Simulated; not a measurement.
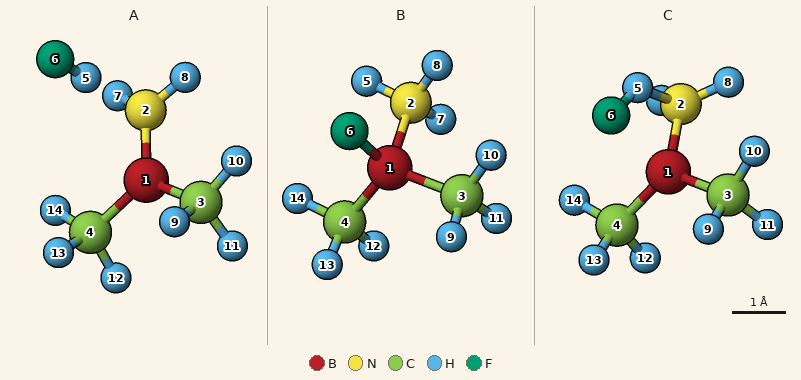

Three geometries of C₂H₉BFN: a saddle point and the two minima that it joins, in shuffled order. A ball-and-stick model, seen from a free direction. Sticks join atoms that are closer than about 1.2 times the sum of their covalent radii (a little more with hydrogen).

Stationary points at PBE0-D4/def2-TZVP, single-point energies with CCSD(T)/CBS, B3LYP-D4, r2SCAN-D4, BHLYP-D4, B97M-V, wB97M-V (def2-TZVPP where no basis is named). The energies are electronic, without zero-point or thermal terms, and both ends are the minima reached downhill from the saddle, with any fragments still in contact. CCSD(T)/CBS stands for a frozen-core estimate: MP2 correlation extrapolated from def2-TZVPP and def2-QZVPP, CCSD(T) minus MP2 from the smaller set.

### Which frame is the transition state, what reaction does it lead through, and what barrier is to be expected?

Frame C is the saddle point. Counted by bonded pieces, A holds C₂H₈BN + HF and B holds C₂H₉BFN. From A over the saddle to B, bonds form: B1–F6 (3.25 → 1.86 → 1.41 Å), N2–H5 (1.82 → 1.31 → 1.02 Å). A bond breaks: H5–F6 (0.94 → 1.12 → 2.58 Å). Bonds that stay but change much: B1–N2 (1.42 → 1.53 → 1.68 Å). The saddle has one imaginary mode, 865i cm⁻¹. With CCSD(T)/CBS the barrier is 17.7 kcal/mol from A and 30.6 kcal/mol from B, and B lies 12.9 kcal/mol below A.

| level | barrier from A (kcal/mol) | barrier from B (kcal/mol) | B less A (kcal/mol) |
| --- | --- | --- | --- |
| CCSD(T)/CBS | 17.7 | 30.6 | −12.9 |
| B3LYP-D4 | 17.4 | 28.6 | −11.2 |
| r2SCAN-D4 | 13.7 | 27.5 | −13.8 |
| BHLYP-D4 | 19.6 | 32.4 | −12.8 |
| B97M-V | 16.9 | 30.9 | −14.0 |
| wB97M-V | 15.5 | 29.1 | −13.5 |

Against CCSD(T)/CBS, B3LYP-D4 comes closest on the barrier from A (−0.2 kcal/mol) and r2SCAN-D4 misses most (−4.0 kcal/mol).

Wall time of the runs with 14 atoms in the input, where recorded: BHLYP-D4/def2-TZVPP (3 runs), 3.4 to 4.5 s each; B3LYP-D4/def2-TZVPP (3 runs), 3 to 4.1 s each; r2SCAN-D4/def2-TZVPP (3 runs), 3.5 to 6.5 s each; B97M-V/def2-TZVPP (3 runs), 7.5 to 9.5 s each; wB97M-V/def2-TZVPP (3 runs), 8 to 8.6 s each; PBE0-D4/def2-TZVP vibrational analysis (3 runs), 4.2 to 4.8 min each. They ran on 8 threads (processor not recorded). Each time covers all that its run computed. The program was a development build.
